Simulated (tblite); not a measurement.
**C6H11F3Ge: geometry relaxation (part 1 of 2)**

- system: C6H11F3Ge
- method: GFN2-xTB geometry optimisation, gas phase (tblite 0.8.0)

It belongs to a series of runs on one base structure; here: constitutional isomer.

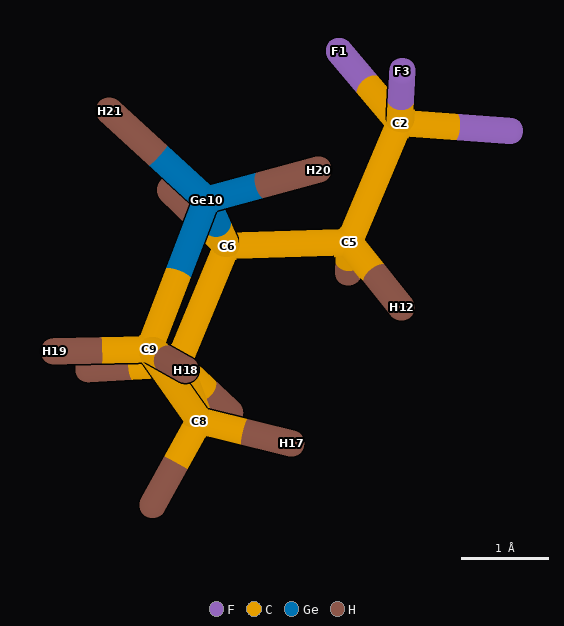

The starting structure (stick view, seen at a tilt; atoms are numbered from 1 in the order of the input). Sticks mark near contacts.

Input file:
```
{"job": {"kind": "relax", "xc": "GFN2-xTB", "basis": "xTB"}, "charge": 0, "multiplicity": 1}
F      3.153700     1.053500    -0.607800
C      2.577300     0.488300     0.509900
F      2.109000     1.515000     1.295300
F      3.575900    -0.187400     1.177000
C      1.516000    -0.508600     0.144600
C      0.386100     0.078200    -0.646200
C     -0.647100    -0.920300    -1.012200
C     -1.690800    -1.001700     0.044200
C     -2.306500     0.349100     0.266200
Ge    -0.661600     1.387700     0.325600
H      2.014600    -1.256800    -0.531000
H      1.123000    -1.111600     0.984300
H      0.740400     0.572100    -1.569300
H     -1.022800    -0.820100    -2.047600
H     -0.115100    -1.903300    -0.998000
H     -2.513000    -1.668000    -0.314500
H     -1.344300    -1.467300     0.995800
H     -2.836300     0.445600     1.240600
H     -2.968600     0.676600    -0.553400
H     -0.220900     1.612000     1.775800
H     -0.877900     2.683800    -0.479700
```

The first line tells a small driver script what to run in tblite; the rest is the geometry in Å.

Hardware: 1 CPU thread, shared host.

Run as:
```bash
OMP_NUM_THREADS=1 python <driver script> task.json out
```

The program's output:
```
step      E/eV     max force
  0    -940.56319    2.941
  1    -940.94533    1.201
  2    -941.07180    0.769
  3    -941.14400    0.497
  4    -941.16712    0.452
  5    -941.19202    0.346
  6    -941.21049    0.290
  7    -941.22758    0.264
  8    -941.23954    0.280
  9    -941.24952    0.244
 10    -941.25809    0.205
 11    -941.26428    0.162
 12    -941.26779    0.131
 13    -941.26988    0.103
 14    -941.27168    0.100
 15    -941.27383    0.133
 16    -941.27623    0.113
 17    -941.27850    0.122
 18    -941.28044    0.100
 19    -941.28243    0.113
 20    -941.28475    0.115
 21    -941.28728    0.132
 22    -941.28958    0.115
 23    -941.29138    0.108
 24    -941.29269    0.094
 25    -941.29374    0.070
 26    -941.29465    0.070
 27    -941.29541    0.057
 28    -941.29607    0.061
 29    -941.29667    0.056
 30    -941.29726    0.061
 31    -941.29780    0.046
 32    -941.29831    0.044
 33    -941.29882    0.053
 34    -941.29943    0.062
 35    -941.30013    0.066
 36    -941.30081    0.061
 37    -941.30136    0.052
 38    -941.30185    0.052
 39    -941.30238    0.061
 40    -941.30302    0.071
 41    -941.30369    0.075
 42    -941.30437    0.067
 43    -941.30508    0.066
 44    -941.30587    0.080
 45    -941.30666    0.069
 46    -941.30730    0.048
 47    -941.30779    0.043
 48    -941.30823    0.049
 49    -941.30868    0.054
 50    -941.30914    0.050
 51    -941.30954    0.039
 52    -941.30986    0.034
 53    -941.31015    0.040
 54    -941.31045    0.044
 55    -941.31080    0.045
 56    -941.31117    0.044
 57    -941.31159    0.052
 58    -941.31206    0.055
 59    -941.31258    0.054
 60    -941.31314    0.048
 61    -941.31373    0.048
 62    -941.31433    0.056
 63    -941.31491    0.049
 64    -941.31539    0.044
 65    -941.31571    0.071
 66    -941.31594    0.051
 67    -941.31625    0.037
 68    -941.31656    0.028
 69    -941.31678    0.030
 70    -941.31709    0.037
 71    -941.31736    0.032
 72    -941.31756    0.031
 73    -941.31767    0.021
 74    -941.31774    0.019
 75    -941.31781    0.018
 76    -941.31787    0.022
 77    -941.31793    0.022
 78    -941.31797    0.016
 79    -941.31800    0.012
 80    -941.31804    0.013
 81    -941.31807    0.016
 82    -941.31810    0.015
 83    -941.31813    0.013
 84    -941.31818    0.017
 85    -941.31824    0.017
 86    -941.31831    0.017
 87    -941.31836    0.018
 88    -941.31840    0.016
 89    -941.31844    0.013
 90    -941.31846    0.012
 91    -941.31849    0.015
 92    -941.31851    0.013
 93    -941.31853    0.006
```

Trajectory as extended XYZ (Å, eV, eV/Å), 11 of the 94 frames kept, from step=0 to step=93:
```
21
Properties=species:S:1:pos:R:3:forces:R:3 step=0 energy=-940.56319
F     3.1537    1.0535   -0.6078   -0.5900  -0.4300   1.3570
C     2.5773    0.4883    0.5099    0.5010  -0.1100   0.1300
F     2.1090    1.5150    1.2953    0.9320  -0.9330  -0.7440
F     3.5759   -0.1874    1.1770   -0.6480   1.1710  -0.3760
C     1.5160   -0.5086    0.1446    0.3200  -1.4210  -0.9800
C     0.3861    0.0782   -0.6462    0.3790   1.8340  -0.8050
C    -0.6471   -0.9203   -1.0122    0.9940  -2.5700  -0.7180
C    -1.6908   -1.0017    0.0442   -2.4670  -1.5960   0.1270
C    -2.3065    0.3491    0.2662   -0.3520   0.9870   0.8470
Ge   -0.6616    1.3877    0.3256   -0.2290   2.0430   0.8080
H     2.0146   -1.2568   -0.5310    0.0210   0.4220   0.5430
H     1.1230   -1.1116    0.9843    0.3870   0.7160   0.0250
H     0.7404    0.5721   -1.5693    0.3850  -0.3250   0.2910
H    -1.0228   -0.8201   -2.0476   -0.1580   0.3250   0.6740
H    -0.1151   -1.9033   -0.9980   -0.4090   0.1370  -0.3910
H    -2.5130   -1.6680   -0.3145    0.4910  -0.0330   0.2260
H    -1.3443   -1.4673    0.9958    0.1310   0.5200  -0.6080
H    -2.8363    0.4456    1.2406    0.0040  -0.3150  -0.8060
H    -2.9686    0.6766   -0.5534    0.2030  -0.3860   0.4290
H    -0.2209    1.6120    1.7758   -0.2360   0.1340  -0.4330
H    -0.8779    2.6838   -0.4797    0.3410  -0.1690   0.4040
21
Properties=species:S:1:pos:R:3:forces:R:3 step=9 energy=-941.24952
F     3.1562    1.0452   -0.5765    0.0670   0.0890   0.1090
C     2.6047    0.4620    0.4969   -0.1260  -0.1020  -0.0480
F     2.1340    1.4511    1.2799    0.0700   0.0630  -0.1130
F     3.5982   -0.1132    1.1940    0.0710   0.0430  -0.0770
C     1.5456   -0.5350    0.1042   -0.1350   0.0030   0.0240
C     0.3906    0.0930   -0.6680   -0.1070   0.0260   0.0610
C    -0.6416   -0.9967   -1.0192   -0.0770   0.1230   0.0470
C    -1.7636   -1.0561    0.0254    0.0960   0.1100   0.0330
C    -2.3163    0.3448    0.2816    0.0710   0.0910  -0.0510
Ge   -0.6769    1.4661    0.3461   -0.0430   0.0420   0.0540
H     2.0395   -1.2832   -0.5222    0.0410  -0.0780   0.1070
H     1.1699   -1.0034    1.0136    0.0780  -0.0620   0.0690
H     0.7989    0.5349   -1.5790   -0.0250  -0.0490  -0.0590
H    -1.0856   -0.7822   -1.9909   -0.0050   0.0700  -0.0460
H    -0.1489   -1.9681   -1.0799   -0.0350  -0.0450  -0.0900
H    -2.5521   -1.7363   -0.2986    0.0370  -0.0400  -0.0170
H    -1.3486   -1.4382    0.9593    0.0100  -0.0820   0.0630
H    -2.9036    0.3760    1.1974    0.0160  -0.0300  -0.0090
H    -2.9694    0.6632   -0.5280   -0.0150  -0.0600  -0.0850
H    -0.2450    1.7125    1.7691   -0.0770   0.0510  -0.1360
H    -0.7949    2.7803   -0.4057    0.0870  -0.1610   0.1620
21
Properties=species:S:1:pos:R:3:forces:R:3 step=19 energy=-941.28243
F     3.1538    1.0567   -0.5928   -0.0230  -0.0410  -0.0380
C     2.6043    0.4695    0.4786   -0.0060  -0.0390   0.0030
F     2.1431    1.4737    1.2484   -0.0160  -0.0030  -0.0130
F     3.6084   -0.0980    1.1654    0.0990   0.0490   0.0230
C     1.5453   -0.5434    0.1277   -0.0900  -0.0260  -0.0140
C     0.3905    0.0758   -0.6502   -0.0900   0.0280  -0.0190
C    -0.6576   -0.9852   -1.0266   -0.0150   0.0290   0.0070
C    -1.7589   -1.0652    0.0322    0.0450   0.0320   0.0100
C    -2.3188    0.3353    0.2681    0.0240   0.0330  -0.0200
Ge   -0.6775    1.4545    0.3588   -0.0200  -0.0420  -0.0180
H     2.0343   -1.3249   -0.4602    0.0450  -0.0050  -0.0350
H     1.1995   -0.9920    1.0598   -0.0350   0.0470   0.0670
H     0.7929    0.5067   -1.5708    0.0640   0.0130   0.0500
H    -1.1179   -0.7021   -1.9763    0.0160  -0.0060   0.0200
H    -0.1889   -1.9639   -1.1562   -0.0140   0.0290  -0.0420
H    -2.5406   -1.7555   -0.2934    0.0420   0.0030   0.0560
H    -1.3321   -1.4430    0.9641   -0.0080  -0.0580   0.0130
H    -2.9187    0.3799    1.1753   -0.0100  -0.0310  -0.0380
H    -2.9575    0.6191   -0.5667   -0.0010   0.0520  -0.0020
H    -0.2795    1.7454    1.7737   -0.0010  -0.0610   0.0240
H    -0.7330    2.7735   -0.3594   -0.0040  -0.0040  -0.0340
21
Properties=species:S:1:pos:R:3:forces:R:3 step=28 energy=-941.29607
F     3.1153    1.0211   -0.6422   -0.0040   0.0060  -0.0120
C     2.6022    0.4664    0.4647   -0.0050  -0.0010  -0.0060
F     2.1410    1.4885    1.2120    0.0250   0.0300  -0.0130
F     3.6371   -0.0561    1.1415    0.0030   0.0040   0.0170
C     1.5368   -0.5552    0.1628   -0.0440  -0.0230  -0.0210
C     0.3954    0.0720   -0.6309   -0.0520  -0.0090  -0.0300
C    -0.6620   -0.9669   -1.0351   -0.0220  -0.0150  -0.0050
C    -1.7466   -1.0687    0.0370    0.0010   0.0040   0.0070
C    -2.3164    0.3311    0.2580   -0.0130   0.0010  -0.0070
Ge   -0.6776    1.4445    0.3691    0.0020  -0.0260  -0.0030
H     2.0178   -1.3521   -0.4107    0.0060  -0.0490   0.0000
H     1.1887   -0.9662    1.1113   -0.0090   0.0160   0.0290
H     0.8264    0.5076   -1.5362    0.0090  -0.0070   0.0090
H    -1.1414   -0.6361   -1.9593    0.0330   0.0100  -0.0160
H    -0.2099   -1.9420   -1.2274    0.0300   0.0020   0.0230
H    -2.5249   -1.7715   -0.2676    0.0190   0.0140  -0.0270
H    -1.3104   -1.4450    0.9659    0.0220   0.0200   0.0100
H    -2.9422    0.3779    1.1464    0.0030  -0.0230   0.0040
H    -2.9336    0.6133   -0.5937   -0.0150   0.0130  -0.0080
H    -0.3005    1.6985    1.7949    0.0310  -0.0020   0.0300
H    -0.7045    2.7557   -0.3610   -0.0190   0.0350   0.0180
21
Properties=species:S:1:pos:R:3:forces:R:3 step=37 energy=-941.30136
F     3.0982    0.9904   -0.6776    0.0380  -0.0230  -0.0060
C     2.5970    0.4639    0.4485    0.0150   0.0080   0.0050
F     2.1476    1.5093    1.1715    0.0010   0.0160  -0.0070
F     3.6355   -0.0411    1.1317    0.0270  -0.0060  -0.0020
C     1.5240   -0.5597    0.1820   -0.0340   0.0200  -0.0020
C     0.3955    0.0724   -0.6263   -0.0330   0.0110  -0.0390
C    -0.6569   -0.9604   -1.0454   -0.0230  -0.0230   0.0060
C    -1.7393   -1.0631    0.0257   -0.0250  -0.0220   0.0170
C    -2.3203    0.3306    0.2505   -0.0060  -0.0100   0.0090
Ge   -0.6793    1.4416    0.3828    0.0130  -0.0290  -0.0210
H     1.9902   -1.3849   -0.3656   -0.0020   0.0200   0.0120
H     1.1708   -0.9332    1.1442   -0.0030   0.0100   0.0230
H     0.8407    0.5019   -1.5262    0.0140   0.0390  -0.0070
H    -1.1268   -0.6262   -1.9735    0.0100  -0.0040   0.0040
H    -0.2014   -1.9348   -1.2336    0.0120  -0.0050   0.0010
H    -2.5085   -1.7772   -0.2715   -0.0240   0.0000  -0.0230
H    -1.2936   -1.4236    0.9565    0.0070  -0.0260   0.0040
H    -2.9526    0.3550    1.1351    0.0090   0.0240   0.0170
H    -2.9367    0.6214   -0.5996    0.0190   0.0000  -0.0090
H    -0.2765    1.6656    1.8100   -0.0180  -0.0120  -0.0030
H    -0.7167    2.7691   -0.3197    0.0030   0.0130   0.0200
21
Properties=species:S:1:pos:R:3:forces:R:3 step=46 energy=-941.30730
F     3.1181    0.9241   -0.7247    0.0220  -0.0050  -0.0230
C     2.6035    0.4657    0.4249    0.0280   0.0120   0.0020
F     2.1820    1.5547    1.0988   -0.0240   0.0170  -0.0190
F     3.6329   -0.0323    1.1268    0.0100  -0.0180   0.0300
C     1.5041   -0.5412    0.2080   -0.0120   0.0170  -0.0120
C     0.3905    0.0805   -0.6291   -0.0230   0.0260  -0.0160
C    -0.6520   -0.9603   -1.0572   -0.0160  -0.0070   0.0330
C    -1.7392   -1.0716    0.0110   -0.0240   0.0050   0.0210
C    -2.3195    0.3212    0.2476   -0.0020   0.0210  -0.0050
Ge   -0.6859    1.4348    0.3932    0.0460  -0.0020   0.0060
H     1.9488   -1.4041   -0.2963    0.0060   0.0040   0.0040
H     1.1402   -0.8530    1.1885    0.0150  -0.0150   0.0100
H     0.8494    0.5165   -1.5187   -0.0020  -0.0110  -0.0250
H    -1.1155   -0.6353   -1.9923    0.0130   0.0060   0.0380
H    -0.1865   -1.9326   -1.2354    0.0020   0.0150  -0.0100
H    -2.5109   -1.7809   -0.2932    0.0020   0.0110  -0.0290
H    -1.2927   -1.4447    0.9367   -0.0120  -0.0090   0.0070
H    -2.9532    0.3548    1.1312   -0.0080  -0.0460  -0.0130
H    -2.9256    0.6204   -0.6063   -0.0260  -0.0050  -0.0060
H    -0.2684    1.6031    1.8230    0.0030  -0.0140   0.0300
H    -0.7289    2.7970   -0.2371    0.0040  -0.0020  -0.0250
```

Time and hardware: the GFN2-xTB geometry optimisation behind this (21 atoms in its input) needed 1.4 s of wall time on one thread of Arm Neoverse N1, with a peak memory of 0.18 GiB. The machine was shared with other jobs, which can slow a run.
